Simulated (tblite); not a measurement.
# Run report: C$_{3}$H$_{6}$BCl$_{2}$Si, geometry relaxation (part 1 of 2)

System: C$_{3}$H$_{6}$BCl$_{2}$Si, multiplicity 2, SMILES C=[C][SiH2]CB(Cl)Cl.
Method: GFN2-xTB geometry optimisation, gas phase (tblite 0.8.0).

It belongs to a series of runs on one base structure; here: H added to sp C.

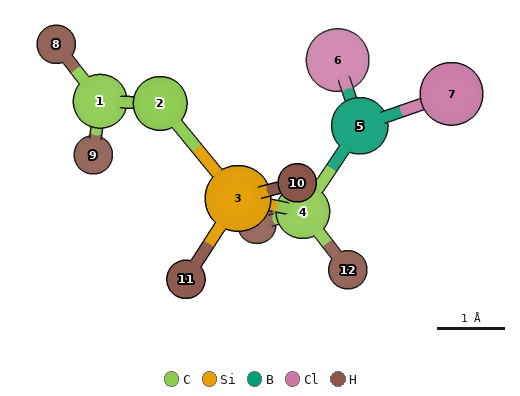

Figure 1. The structure as given in the input (ball-and-stick view, seen at a tilt; atoms are numbered from 1 in the order of the input). Bond lengths as drawn: B–C 1.58 Å, B–Cl 1.84 to 1.85 Å, C–C 1.32 Å, C–H 1.08 to 1.12 Å, C–Si 1.87 Å and H–Si 1.47 to 1.48 Å.

**Key numbers**

```json
{"quantity": "outcome", "value": "converged"}
{"quantity": "total energy", "value": "−584.7579 eV"}
{"quantity": "hardware", "value": "1 CPU thread, shared host"}
{"quantity": "wall time", "value": "0.79 s"}
{"quantity": "peak memory", "value": "0.18 GiB"}
```

**Input**
```
{"job": {"kind": "relax", "xc": "GFN2-xTB", "basis": "xTB"}, "charge": 0, "multiplicity": 2}
C     -2.001300     1.003000    -0.732500
C     -1.461400     0.920100     0.466600
Si    -0.509500    -0.592800     1.002100
C      0.918900    -0.879700    -0.169200
B      1.913600     0.351600    -0.137000
Cl     2.169200     1.345900    -1.678800
Cl     2.892100     0.752100     1.367000
H     -2.546300     1.908200    -1.001800
H     -1.921400     0.192700    -1.448800
H     -0.022700    -0.404300     2.373300
H     -1.417300    -1.756300     0.963000
H      1.460900    -1.804000     0.155400
H      0.520700    -1.036000    -1.177000
```

The first line tells a small driver script what to run in tblite; the rest is the geometry in Å.

Launched with:
```bash
OMP_NUM_THREADS=1 python <driver script> task.json out
```

**Log**
```
step      E/eV     max force
  0    -584.04887    1.883
  1    -584.24425    1.500
  2    -584.40283    0.908
  3    -584.44387    0.637
  4    -584.46904    0.468
  5    -584.49117    0.344
  6    -584.49892    0.349
  7    -584.51611    0.315
  8    -584.52608    0.272
  9    -584.54004    0.335
 10    -584.55360    0.461
 11    -584.57046    0.480
 12    -584.58771    0.388
 13    -584.60339    0.399
 14    -584.61516    0.349
 15    -584.62406    0.282
 16    -584.63346    0.329
 17    -584.64347    0.317
 18    -584.65544    0.336
 19    -584.66817    0.278
 20    -584.67763    0.249
 21    -584.68425    0.247
 22    -584.68962    0.450
 23    -584.69311    0.357
 24    -584.69904    0.184
 25    -584.70308    0.106
 26    -584.70526    0.090
 27    -584.70695    0.098
 28    -584.70911    0.132
 29    -584.71167    0.142
 30    -584.71471    0.102
 31    -584.71637    0.099
 32    -584.71782    0.107
 33    -584.72041    0.125
 34    -584.72358    0.149
 35    -584.72641    0.148
 36    -584.72864    0.136
 37    -584.73106    0.146
 38    -584.73372    0.181
 39    -584.73449    0.298
 40    -584.73789    0.086
 41    -584.73894    0.082
 42    -584.73982    0.055
 43    -584.74026    0.054
 44    -584.74129    0.071
 45    -584.74216    0.076
 46    -584.74277    0.051
 47    -584.74321    0.055
 48    -584.74372    0.063
 49    -584.74438    0.097
 50    -584.74508    0.099
 51    -584.74555    0.054
 52    -584.74580    0.037
 53    -584.74598    0.042
 54    -584.74622    0.057
 55    -584.74656    0.060
 56    -584.74691    0.052
 57    -584.74718    0.045
 58    -584.74742    0.043
 59    -584.74769    0.066
 60    -584.74808    0.062
 61    -584.74852    0.051
 62    -584.74890    0.105
 63    -584.74914    0.031
 64    -584.74934    0.042
 65    -584.74951    0.035
 66    -584.74960    0.020
 67    -584.74967    0.021
 68    -584.74973    0.027
 69    -584.74981    0.027
 70    -584.74989    0.022
 71    -584.74995    0.022
 72    -584.75000    0.022
 73    -584.75005    0.026
 74    -584.75014    0.028
 75    -584.75029    0.044
 76    -584.75048    0.049
 77    -584.75064    0.035
 78    -584.75077    0.032
 79    -584.75093    0.031
 80    -584.75123    0.056
 81    -584.75176    0.087
 82    -584.75247    0.092
 83    -584.75311    0.061
 84    -584.75352    0.061
 85    -584.75380    0.052
 86    -584.75416    0.077
 87    -584.75456    0.102
 88    -584.75495    0.094
 89    -584.75528    0.060
 90    -584.75560    0.050
 91    -584.75579    0.059
 92    -584.75613    0.059
 93    -584.75636    0.039
 94    -584.75652    0.024
 95    -584.75659    0.025
 96    -584.75663    0.016
 97    -584.75666    0.019
 98    -584.75671    0.021
 99    -584.75675    0.018
100    -584.75680    0.015
101    -584.75683    0.017
102    -584.75687    0.015
103    -584.75692    0.019
104    -584.75698    0.022
105    -584.75702    0.021
106    -584.75705    0.012
107    -584.75708    0.015
108    -584.75713    0.020
109    -584.75720    0.027
110    -584.75731    0.037
111    -584.75743    0.030
112    -584.75755    0.030
113    -584.75764    0.024
114    -584.75768    0.016
115    -584.75770    0.014
116    -584.75773    0.016
117    -584.75776    0.016
118    -584.75780    0.023
119    -584.75783    0.027
120    -584.75786    0.022
121    -584.75788    0.015
122    -584.75790    0.010
123    -584.75791    0.008
```

**Trajectory as extended XYZ (Å, eV, eV/Å), 17 of the 124 frames kept, from step=0 to step=123**
```
13
Properties=species:S:1:pos:R:3:forces:R:3 step=0 energy=-584.04887
C    -2.0013    1.0030   -0.7325    0.0240   0.8380   1.0410
C    -1.4614    0.9201    0.4666   -0.0300  -0.7890  -1.1770
Si   -0.5095   -0.5928    1.0021   -0.9030   0.2210   1.4920
C     0.9189   -0.8797   -0.1692    1.6610   0.0370  -0.4820
B     1.9136    0.3516   -0.1370    0.7090   0.3570  -0.2720
Cl    2.1692    1.3459   -1.6788   -0.2140  -0.8110   1.6470
Cl    2.8921    0.7521    1.3670   -0.9690  -0.3000  -1.5860
H    -2.5463    1.9082   -1.0018    0.0790  -0.3770  -0.2820
H    -1.9214    0.1927   -1.4488   -0.2040   0.2690  -0.1790
H    -0.0227   -0.4043    2.3733    0.0060  -0.0280  -0.0780
H    -1.4173   -1.7563    0.9630    0.1460  -0.0130  -0.0560
H     1.4609   -1.8040    0.1554   -0.5250   0.6940  -0.2750
H     0.5207   -1.0360   -1.1770    0.2200  -0.0970   0.2080
13
Properties=species:S:1:pos:R:3:forces:R:3 step=8 energy=-584.52608
C    -2.0249    1.0497   -0.7390    0.0780  -0.1570  -0.0220
C    -1.4371    0.8295    0.4008   -0.1340   0.0200  -0.2130
Si   -0.5060   -0.6085    1.0926   -0.0790   0.0340  -0.1270
C     0.9478   -0.8732   -0.1589    0.1440   0.1770  -0.0390
B     1.9445    0.3134   -0.1711    0.0590   0.2610   0.0470
Cl    2.1615    1.3347   -1.5532   -0.0810  -0.0640   0.0070
Cl    2.8371    0.7470    1.2419    0.0550  -0.0570   0.0570
H    -2.5641    1.9345   -1.0393    0.0510   0.1220   0.1760
H    -1.9936    0.2842   -1.5167   -0.1070   0.1170  -0.0990
H     0.0035   -0.3966    2.4435   -0.0090   0.0190  -0.0120
H    -1.3714   -1.7937    0.9746    0.1150  -0.0780   0.1300
H     1.4451   -1.7777    0.1638    0.0510  -0.2510   0.0790
H     0.5531   -1.0428   -1.1567   -0.1430  -0.1420   0.0150
13
Properties=species:S:1:pos:R:3:forces:R:3 step=15 energy=-584.62406
C    -2.0644    1.0730   -0.8270    0.0740  -0.0260   0.2000
C    -1.4617    0.7101    0.2647   -0.0240  -0.1140  -0.1500
Si   -0.4827   -0.6167    1.0863   -0.2550  -0.0310   0.1170
C     0.9887   -0.8899   -0.1292   -0.0280  -0.0350  -0.0280
B     1.9503    0.3253   -0.1562    0.0370  -0.1120   0.0200
Cl    2.1033    1.3658   -1.5245   -0.0860   0.0050  -0.0190
Cl    2.8863    0.7301    1.2422    0.0300  -0.0210   0.0140
H    -2.5297    2.0444   -0.9353    0.0020   0.0320  -0.0130
H    -2.1579    0.4402   -1.7121   -0.0080   0.0800   0.0940
H    -0.0008   -0.3621    2.4526   -0.0560   0.1470  -0.1850
H    -1.2233   -1.8917    1.0968    0.0090   0.0170   0.0250
H     1.4525   -1.8089    0.2119    0.2060  -0.0110   0.1290
H     0.5349   -1.1191   -1.0880    0.0990   0.0700  -0.2040
13
Properties=species:S:1:pos:R:3:forces:R:3 step=23 energy=-584.69311
C    -2.1226    1.1332   -0.8811    0.1470  -0.2390   0.2210
C    -1.5241    0.4935    0.0737   -0.0350   0.0200  -0.1000
Si   -0.5093   -0.6922    1.0340   -0.1120   0.0680   0.1760
C     1.0411   -0.9467   -0.0978   -0.0830   0.0350   0.0560
B     1.9492    0.3016   -0.1202    0.0520  -0.0550   0.0470
Cl    1.9501    1.3725   -1.4701    0.0080   0.1270   0.0050
Cl    2.9689    0.6727    1.2326   -0.0120   0.0470  -0.0750
H    -2.4482    2.1635   -0.7881    0.0050   0.0080   0.0150
H    -2.3562    0.6859   -1.8469   -0.0200   0.0320   0.0540
H    -0.0637   -0.1475    2.3391   -0.1100  -0.0490  -0.2170
H    -1.0997   -2.0336    1.2706    0.0390   0.2670  -0.1220
H     1.5520   -1.8074    0.3208    0.0190  -0.1150  -0.0340
H     0.6580   -1.1950   -1.0842    0.1020  -0.1460  -0.0260
13
Properties=species:S:1:pos:R:3:forces:R:3 step=31 energy=-584.71637
C    -2.1384    1.1347   -0.8774    0.0370  -0.0140   0.0580
C    -1.5408    0.4579    0.0446    0.0620  -0.0440  -0.0630
Si   -0.5109   -0.6896    1.0162    0.0680   0.0090  -0.0340
C     1.0639   -0.9794   -0.0880    0.0490  -0.0120  -0.0170
B     1.9609    0.2833   -0.1205   -0.0480   0.0040   0.0270
Cl    1.9057    1.4128   -1.4292   -0.0470  -0.0180  -0.0100
Cl    2.9928    0.6831    1.2094    0.0170  -0.0270   0.0150
H    -2.4201    2.1730   -0.7357   -0.0540   0.0230  -0.0470
H    -2.4072    0.7287   -1.8504   -0.0360   0.0240   0.0330
H    -0.1038   -0.0807    2.2912    0.0030  -0.0450  -0.0100
H    -1.1076   -2.0122    1.2587   -0.0110   0.0660  -0.0470
H     1.5752   -1.8374    0.3431    0.0060   0.0200   0.0870
H     0.7259   -1.2735   -1.0796   -0.0460   0.0120   0.0080
13
Properties=species:S:1:pos:R:3:forces:R:3 step=38 energy=-584.73372
C    -2.1648    1.1585   -0.8838   -0.0930   0.0850  -0.1300
C    -1.5198    0.3670   -0.0999    0.0640  -0.0140   0.0240
Si   -0.4823   -0.6811    0.9674   -0.0760   0.0760  -0.0480
C     1.1213   -1.0279   -0.0644    0.0350   0.0100   0.0170
B     1.9687    0.2669   -0.1078   -0.0740  -0.0940  -0.0330
Cl    1.7754    1.4351   -1.3676    0.0030   0.0060  -0.0150
Cl    3.0427    0.6580    1.1884    0.0540   0.0300   0.0160
H    -2.3998    2.1987   -0.6613    0.0540  -0.0800   0.0620
H    -2.5392    0.8433   -1.8553   -0.0260  -0.0070   0.0010
H    -0.1388   -0.0135    2.2263    0.0670  -0.0070   0.0880
H    -1.0947   -1.9808    1.2434   -0.0540  -0.0670  -0.0160
H     1.6303   -1.8476    0.4420   -0.0210   0.0430  -0.0550
H     0.7966   -1.3761   -1.0453    0.0690   0.0210   0.0900
13
Properties=species:S:1:pos:R:3:forces:R:3 step=46 energy=-584.74277
C    -2.1839    1.1618   -0.9000   -0.0060   0.0440   0.0210
C    -1.4989    0.3379   -0.1840   -0.0360  -0.0320  -0.0110
Si   -0.4828   -0.6642    0.9455   -0.0060  -0.0210   0.0240
C     1.1427   -1.0443   -0.0380    0.0300   0.0170   0.0080
B     1.9682    0.2587   -0.0977    0.0400  -0.0110  -0.0300
Cl    1.7162    1.4349   -1.3398    0.0040   0.0140  -0.0340
Cl    3.0844    0.6599    1.1617    0.0320   0.0270   0.0160
H    -2.3773    2.1915   -0.6061    0.0030  -0.0120  -0.0220
H    -2.6199    0.8932   -1.8581    0.0050   0.0090   0.0120
H    -0.1298   -0.0074    2.2158   -0.0160  -0.0340  -0.0250
H    -1.1228   -1.9579    1.2041   -0.0290  -0.0110   0.0060
H     1.6527   -1.8440    0.4947   -0.0210   0.0030  -0.0060
H     0.8468   -1.4197   -1.0157    0.0010   0.0060   0.0410
13
Properties=species:S:1:pos:R:3:forces:R:3 step=54 energy=-584.74622
C    -2.1895    1.1621   -0.8977   -0.0210   0.0530  -0.0040
C    -1.5146    0.3102   -0.2056    0.0000  -0.0020   0.0050
Si   -0.4929   -0.6733    0.9378    0.0030  -0.0020   0.0240
C     1.1515   -1.0377   -0.0212    0.0080  -0.0020  -0.0060
B     1.9849    0.2624   -0.0984   -0.0270  -0.0100   0.0010
Cl    1.7155    1.4280   -1.3498    0.0160  -0.0100  -0.0160
Cl    3.1159    0.6799    1.1425    0.0120   0.0030  -0.0020
H    -2.3630    2.1930   -0.5938    0.0210  -0.0320   0.0130
H    -2.6421    0.9168   -1.8540    0.0020  -0.0070  -0.0040
H    -0.1346   -0.0245    2.2106   -0.0390  -0.0170  -0.0120
H    -1.1543   -1.9592    1.1917    0.0250   0.0060  -0.0050
H     1.6544   -1.8377    0.5185    0.0010   0.0280  -0.0020
H     0.8645   -1.4195   -0.9985   -0.0010  -0.0070   0.0090
```

Hardware used: one thread of Arm Neoverse V2. The machine was shared with other jobs.
